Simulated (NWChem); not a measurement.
**One shape, several levels: C2H3AlF2 (SMILES C=[CH][Al]([F])[F])**

We compute a comparison of 3 runs (HF/def2-SVP, PBE0/def2-SVP, PBE0/6-311G**) of C2H3AlF2. 

The results are computed with NWChem 7.3.0.

### 1 The molecule

C2H3AlF2 has 8 atoms, charge 0, and is taken as a singlet. SMILES: `C=[CH][Al]([F])[F]`. Geometry: relaxed at PBE0-D4/def2-TZVP.

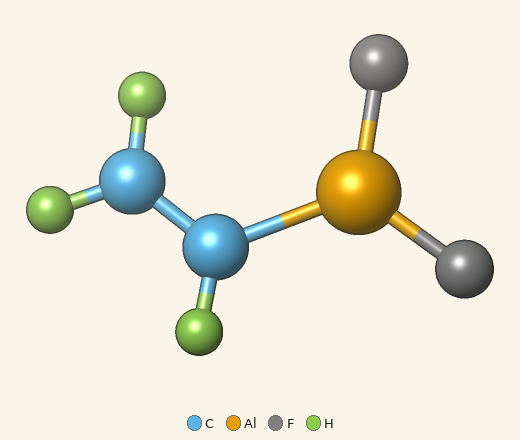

The structure, seen from a chosen angle (carbon blue, aluminium amber, fluorine grey, hydrogen green).

### 2 Energy and gradient at HF/def2-SVP (run 1)

Contents of run.py:

```python
from ase import Atoms
from ase.calculators.nwchem import NWChem

mol = Atoms(['C', 'C', 'Al', 'F', 'F', 'H', 'H', 'H'], positions=[
    [0.445300, 0.001300, 1.323800],
    [-0.228200, -0.569400, 0.322600],
    [-0.280600, 0.251400, -1.407900],
    [-1.090500, -0.401900, -2.677800],
    [0.509600, 1.669800, -1.660300],
    [0.981300, 0.938700, 1.198400],
    [0.494600, -0.438800, 2.317600],
    [-0.739400, -1.508200, 0.528100],
])

calc = NWChem(
    label='job',
    theory='scf',
    memory='2200 mb',
    basis='def2-SVP',
    basispar='spherical bse',
    scf={'nopen': '0', 'rhf': None, 'thresh': '1e-08', 'maxiter': '80', 'print': 'low'},
)
mol.calc = calc

forces = mol.get_forces()
e = mol.get_potential_energy()
print(f"E = {e:.6f} eV")
print("forces (eV/A):")
for s, f in zip(mol.symbols, forces):
    print(f"{s:2s} {f[0]:10.5f} {f[1]:10.5f} {f[2]:10.5f}")
```

Launch:

```bash
$ export ASE_NWCHEM_COMMAND="nwchem PREFIX.nwi > PREFIX.nwo"
$ python run.py
```

Log:

```text
E = -14098.785109 eV
forces (eV/A):
C    -0.05199   -0.07127   -0.02062
C     0.04649   -0.00977    0.16152
Al   -0.01918   -0.01244   -0.03502
F    -0.00792    0.02227   -0.06711
F     0.01090    0.04263   -0.04818
H    -0.02324   -0.05420    0.02982
H     0.00874    0.04278   -0.05584
H     0.03615    0.04001    0.03538
```

The calculator wrote job.nwi:

```
title "job"

permanent_dir job

scratch_dir job

start job

geometry units angstrom nocenter noautosym noautoz
  C  4.4529999999999997e-01 1.2999999999999999e-03 1.3238000000000001e+00
  C  -2.2819999999999999e-01 -5.6940000000000002e-01 3.2260000000000000e-01
  Al -2.8060000000000002e-01 2.5140000000000001e-01 -1.4078999999999999e+00
  F  -1.0905000000000000e+00 -4.0189999999999998e-01 -2.6778000000000000e+00
  F  5.0960000000000005e-01 1.6698000000000000e+00 -1.6603000000000001e+00
  H  9.8129999999999995e-01 9.3869999999999998e-01 1.1983999999999999e+00
  H  4.9459999999999998e-01 -4.3880000000000002e-01 2.3176000000000001e+00
  H  -7.3939999999999995e-01 -1.5082000000000000e+00 5.2810000000000001e-01
end

memory 2200 mb

basis spherical bse noprint
   * library def2-SVP
end

scf
  nopen 0
  rhf
  thresh 1e-08
  maxiter 80
  print low
end

task scf gradient
```

job.nwo:

```text
Northwest Computational Chemistry Package (NWChem) 7.3.0
             --------------------------------------------------------

           Job information
           ---------------

    nwchem branch   = 7.3.0
    use scalapack   = T
    input           = job.nwi
    prefix          = job.
    data base       = job/job.db
    status          = startup
    nproc           =        1

           Memory information
           ------------------

[... 5 lines left out ...]
    hardfail = no
[... 110 lines left out ...]
       Final RHF  results
[... 3 lines left out ...]
      One-electron energy =  -1122.807597391350
[... 1 line left out ...]
 Nuclear repulsion energy =    202.225505198115
[... 3 lines left out ...]
                              NWChem Gradients Module
                              -----------------------

                         RHF ENERGY GRADIENTS

    atom               coordinates                        gradient
                 x          y          z           x          y          z
   1 C       0.841495   0.002457   2.501619    0.001011   0.001386   0.000401
   2 C      -0.431235  -1.076010   0.609626   -0.000904   0.000190  -0.003141
   3 Al     -0.530257   0.475077  -2.660545    0.000373   0.000242   0.000681
[... 4 lines of this table left out ...]
   8 H      -1.397263  -2.850085   0.997964   -0.000703  -0.000778  -0.000688

 Task  times  cpu:        7.3s     wall:        7.3s
 Total times  cpu:        7.3s     wall:        7.3s
```

Run time: 8.4 s. Hardware: 1 thread of Intel Xeon 6975P-C (Granite Rapids), shared host; peak memory 0.1 GiB.

### 3 Energy and forces at PBE0/def2-SVP (run 2)

Contents of c2h3alf2.nw:

```
start c2h3alf2
title "C2H3AlF2 gradient"
memory total 2200 mb
geometry noautosym nocenter noautoz
  C      0.445300     0.001300     1.323800
  C     -0.228200    -0.569400     0.322600
  Al    -0.280600     0.251400    -1.407900
  F     -1.090500    -0.401900    -2.677800
  F      0.509600     1.669800    -1.660300
  H      0.981300     0.938700     1.198400
  H      0.494600    -0.438800     2.317600
  H     -0.739400    -1.508200     0.528100
end
basis "ao basis" spherical bse
  * library def2-SVP
end
dft
  xc pbe0
  grid xfine
  convergence energy 1e-08
  maxiter 100
  mulliken
end
task dft gradient
```

Launch:

```bash
$ nwchem c2h3alf2.nw > c2h3alf2.out
```

Log:

```text
[...]
          Wavefunction type:  closed shell.
          No. of atoms     :     8
          No. of electrons :    46
[...]
          Charge           :     0
          Spin multiplicity:     1
[...]
          AO basis - number of functions:    89
[...]
              XC Information
              --------------
                         PBE0 Method XC Functional
                     Hartree-Fock (Exact) Exchange  0.250
          PerdewBurkeErnzerhof Exchange Functional  0.750
            Perdew 1991 LDA Correlation Functional  1.000 local
           PerdewBurkeErnz. Correlation Functional  1.000 non-local
[...]
 d= 0,ls=0.0,diis     1   -519.4637851418 -7.22D+02  1.56D-02  9.09D-01     2.0
[...]
 d= 0,ls=0.0,diis    10   -519.5654749936 -9.61D-10  2.91D-07  1.73D-09    18.1
         Total DFT energy =     -519.565474993552
      One electron energy =    -1123.040613029258
           Coulomb energy =      452.506408015092
    Exchange-Corr. energy =      -51.256775177501
 Nuclear repulsion energy =      202.225505198116
[...]
      Total Density - Mulliken Population Analysis
     ---------------------------------------------
    Atom       Charge   Shell Charges
 -----------   ------   -------------------------------------------------------
    1 C    6     6.04   1.99  0.91  0.25  2.02  0.84  0.03
    2 C    6     6.38   1.99  0.90  0.38  2.04  1.04  0.02
    3 Al  13    11.96   2.00  1.98  0.67 -0.01  5.93  0.77  0.27  0.37
    4 F    9     9.41   1.99  1.12  0.81  3.34  2.14  0.00
    5 F    9     9.41   1.99  1.12  0.81  3.34  2.14  0.00
    6 H    1     0.93   0.74  0.17  0.02
    7 H    1     0.94   0.74  0.17  0.02
    8 H    1     0.94   0.74  0.17  0.02
[...]
  wavefunction    = closed shell
[...]
```

Run time: 23 s. Hardware: 1 thread of Intel Xeon 6975P-C (Granite Rapids), shared host; peak memory 0.14 GiB.

### 4 Energy and forces at PBE0/6-311G(d,p) (run 3)

Contents of c2h3alf2.xyz:

```xyz
8

C      0.445300     0.001300     1.323800
C     -0.228200    -0.569400     0.322600
Al    -0.280600     0.251400    -1.407900
F     -1.090500    -0.401900    -2.677800
F      0.509600     1.669800    -1.660300
H      0.981300     0.938700     1.198400
H      0.494600    -0.438800     2.317600
H     -0.739400    -1.508200     0.528100
```

Contents of run.py:

```python
from ase.io import read
from ase.calculators.nwchem import NWChem

molecule = read('c2h3alf2.xyz')

calc = NWChem(
    label='c2h3alf2',
    theory='dft',
    memory='2200 mb',
    basis='6-311G**',
    basispar='spherical bse',
    dft={'xc': 'pbe0', 'mult': '1', 'grid': 'fine', 'convergence': 'energy 1e-08', 'iterations': '100', 'mulliken': None},
)
molecule.calc = calc

forces = molecule.get_forces()
print("Total energy (eV):", round(molecule.get_potential_energy(), 6))
print("forces (eV/A):")
for s, f in zip(molecule.symbols, forces):
    print(f"{s:2s} {f[0]:10.5f} {f[1]:10.5f} {f[2]:10.5f}")
print("dipole (e A):", molecule.get_dipole_moment().round(4))
```

Launch:

```bash
$ export ASE_NWCHEM_COMMAND="nwchem PREFIX.nwi > PREFIX.nwo"
$ python run.py
```

Log:

```text
Total energy (eV): -14148.154481
forces (eV/A):
C     0.06546    0.06546    0.08186
C    -0.05482   -0.04196   -0.09122
Al   -0.01440   -0.32195    0.57078
F    -0.28997   -0.21597   -0.48887
F     0.28992    0.52276   -0.09770
H     0.02149    0.03358    0.00134
H     0.00293   -0.01352    0.03399
H    -0.02057   -0.02833   -0.01018
dipole (e A): [ 0.0453 -0.1753  0.4754]
```

The calculator wrote c2h3alf2.nwi:

```
title "c2h3alf2"

permanent_dir c2h3alf2

scratch_dir c2h3alf2

start c2h3alf2

geometry units angstrom nocenter noautosym noautoz
  C  4.4529999999999997e-01 1.2999999999999999e-03 1.3238000000000001e+00
  C  -2.2819999999999999e-01 -5.6940000000000002e-01 3.2260000000000000e-01
  Al -2.8060000000000002e-01 2.5140000000000001e-01 -1.4078999999999999e+00
  F  -1.0905000000000000e+00 -4.0189999999999998e-01 -2.6778000000000000e+00
  F  5.0960000000000005e-01 1.6698000000000000e+00 -1.6603000000000001e+00
  H  9.8129999999999995e-01 9.3869999999999998e-01 1.1983999999999999e+00
  H  4.9459999999999998e-01 -4.3880000000000002e-01 2.3176000000000001e+00
  H  -7.3939999999999995e-01 -1.5082000000000000e+00 5.2810000000000001e-01
end

memory 2200 mb

basis spherical bse noprint
   * library 6-311G**
end

dft
  xc pbe0
  mult 1
  grid fine
  convergence energy 1e-08
  iterations 100
  mulliken
end

task dft gradient
```

c2h3alf2.nwo:

```text
Northwest Computational Chemistry Package (NWChem) 7.3.0
             --------------------------------------------------------

           Job information
           ---------------

    nwchem branch   = 7.3.0
    use scalapack   = T
    input           = c2h3alf2.nwi
    prefix          = c2h3alf2.
    data base       = c2h3alf2/c2h3alf2.db
    status          = startup
    nproc           =        1

           Memory information
           ------------------

[... 5 lines left out ...]
    hardfail = no
[... 105 lines left out ...]
  convergence criterion.
[... 42 lines left out ...]
          Spatial weights used:  Erf1
[... 32 lines left out ...]
 1-e energy   =   -1119.103797
[... 43 lines left out ...]
           Coulomb energy =      452.885132830839
[... 886 lines left out ...]
          Convergence on density requested:  1.00D-05
[... 28 lines left out ...]
          total energy or number of iterations.
[... 36 lines left out ...]
                 ----------------------------------------
                 |  Time  |  1-e(secs)   |  2-e(secs)   |
                 ----------------------------------------
                 |  CPU   |       0.01   |       3.04   |
                 ----------------------------------------
                 |  WALL  |       0.01   |       3.04   |
                 ----------------------------------------

 Task  times  cpu:       18.4s     wall:       18.4s
 Total times  cpu:       18.4s     wall:       18.4s
```

It took 20 s on 1 thread of Intel Xeon 6975P-C (Granite Rapids), shared host; peak memory 0.13 GiB.

### 5 Overview of the runs

```tsv
run	level	iteration cap	module	energy (Eh)	largest force (eV/Å)	wall time
1	HF/def2-SVP	80	scf	-518.120800	0.168	8.4 s
2	PBE0/def2-SVP	100	dft	-519.565475	0.488	23 s
3	PBE0/6-311G**	100	dft	-519.935091	0.655	20 s
```

### 6 What came out

| quantity | value |
| --- | --- |
| run 3: total energy | -519.93509 Eh |
| run 3: dipole moment | 2.44 D |
| run 3: HOMO energy | -8.53 eV |
| run 3: LUMO energy | -1.26 eV |
| run 3: HOMO–LUMO gap | 7.27 eV |
| run 3: largest force on an atom | 0.655 eV/Å |

All runs together took 50 s, the longest 23 s.
